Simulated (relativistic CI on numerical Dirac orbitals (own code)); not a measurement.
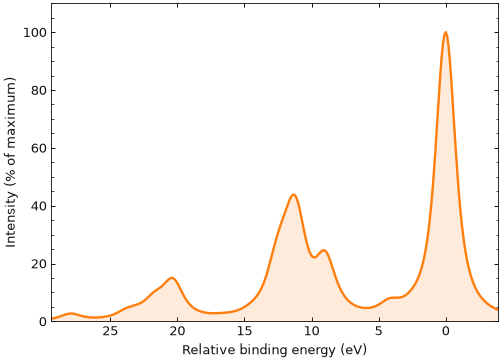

3s photoemission of nominal Fe³⁺ (d⁵) with U_dd = 6.1, U_pd = 7.3, 10Dq = 0.4 (ligand 1.5), V(eg) = 3.05, V(t2g) = −1.58 eV, final-state hopping scaled by 1. Charge-transfer multiplet model of a cubic metal–ligand cluster, up to 2 ligand holes (L), atomic integrals computed for Dirac–Coulomb–Breit ions and scaled by 0.9, 300 K, Voigt broadening (Lorentzian 1.4 eV, Gaussian 0.8 eV). Energies are counted from the highest peak in the lower part of the range.

> Estimate the charge-transfer energy Δ and the make-up of the ground state.

Δ = 1.5 eV, below U_dd, on the charge-transfer side of the Zaanen–Sawatzky–Allen scheme. The ground state is 56 % d⁵, 39 % d⁶L and 5 % d⁷L², with 5.49 d electrons and S = 2.50. The main maxima lie at 0.0 eV (100), 9.1 eV (25), 11.3 eV (44) and 20.4 eV (15), heights in % of the largest.

Note: exchange splitting of an s hole is too large without intra-shell correlation.
